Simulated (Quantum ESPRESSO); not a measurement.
# Infrared spectrum of LaP from first principles

LaP (space group F4̄3m, No. 216), a = 6.628 Å. The modes were computed with PBE in Quantum ESPRESSO (a plane-wave cutoff of 612 eV and 6 × 6 × 6 k-points), at the computed lattice constants. Each line is drawn with a width of 12 cm⁻¹, chosen for the plot; the lines are those of transverse modes, and the longitudinal ones of polar modes lie higher.

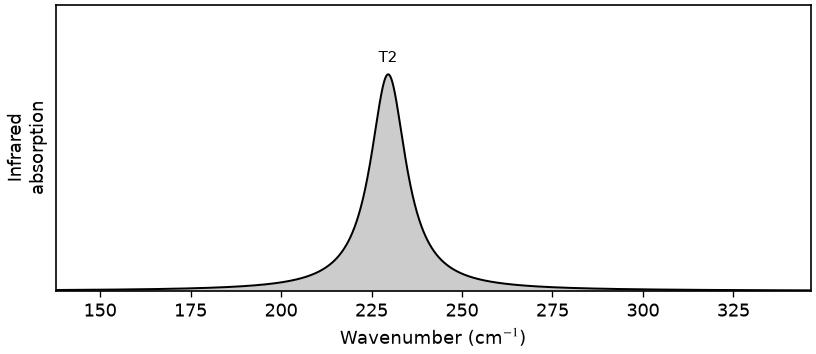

With two atoms in the primitive cell there are 3 optical modes. The two transverse ones lie at 229.6 cm⁻¹; the longitudinal one is lifted by its electric field.

The structure was drawn up for calculations; no measured crystal of this kind stands behind it.

Measured cost of this study's runs, whether or not they are used above (PBE, LaP, 2 atoms, k-mesh 6×6×6, cutoff 45 Ry), on shared hosts:

| program | run | hardware | wall time |
| --- | --- | --- | --- |
| Quantum ESPRESSO's pw.x | SCF | 4 MPI ranks of AMD EPYC 9R14 (Zen 4) | 41 s |
| Quantum ESPRESSO's ph.x | phonons by linear response | 4 MPI ranks of AMD EPYC 9R14 (Zen 4) | 2.4 min |
| Quantum ESPRESSO's dynmat.x | zone-centre modes, IR and Raman | 1 thread of AMD EPYC 9R14 (Zen 4) | 0.76 s |

Each time is that of one step. Some steps read the files of earlier runs, which need not all be listed here.

[This study's Quantum ESPRESSO runs used version 7.5.]
